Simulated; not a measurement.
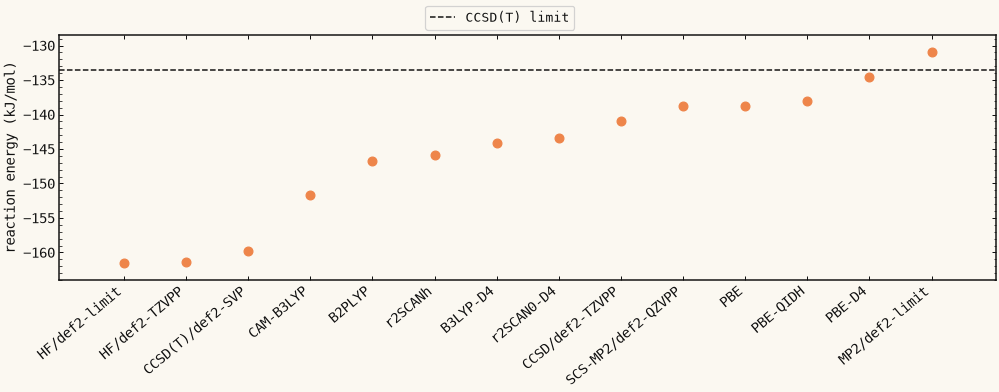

Electronic reaction energy of C₂H₆BFSe (C[Se]B(C)F) + HF (F) → CH₃BF₂Se (C[Se]B(F)F) + CH₄ (C) (SMILES in brackets) at several levels (functionals in def2-TZVPP unless a basis is named), isolated molecules at PBE0-D4 triple-zeta geometries, minima by their frequencies, no zero-point or thermal terms. The line is frozen-core CCSD(T) at the basis limit (MP2 extrapolated from triple and quadruple zeta, plus CCSD(T) less MP2 in a smaller set). B2PLYP and PBE-QIDH hold a correlation term that converges slowly with the basis, so part of the distance to the limit is basis error. No dispersion term is added to CAM-B3LYP, B2PLYP, r2SCANh, PBE and PBE-QIDH. The distance of CCSD(T)/def2-SVP, CCSD/def2-TZVPP and SCS-MP2/def2-QZVPP to the limit includes basis error. The limit lies 5.0 kJ/mol from CCSD(T)/def2-TZVPP, so the line itself is uncertain by a part of that.

Which level comes closest to the line (CCSD(T) limit), and which misses most?

Closest PBE-D4 (−134.6 kJ/mol), against −133.6 kJ/mol; farthest HF/def2-limit (−161.6 kJ/mol).

What do zero-point energy and temperature add?

Zero-point change 4.1 kJ/mol; at 298.15 K and 1 bar the CCSD(T) limit plus thermal terms gives an enthalpy of reaction of −131.1 and a free energy of −127.7 kJ/mol (harmonic PBE0-D4 modes, ideal gas).

Note: no scalar relativity up to krypton; outer-core shells are correlated without core-valence functions, which makes the correlated values less sure; one conformer of each flexible molecule.
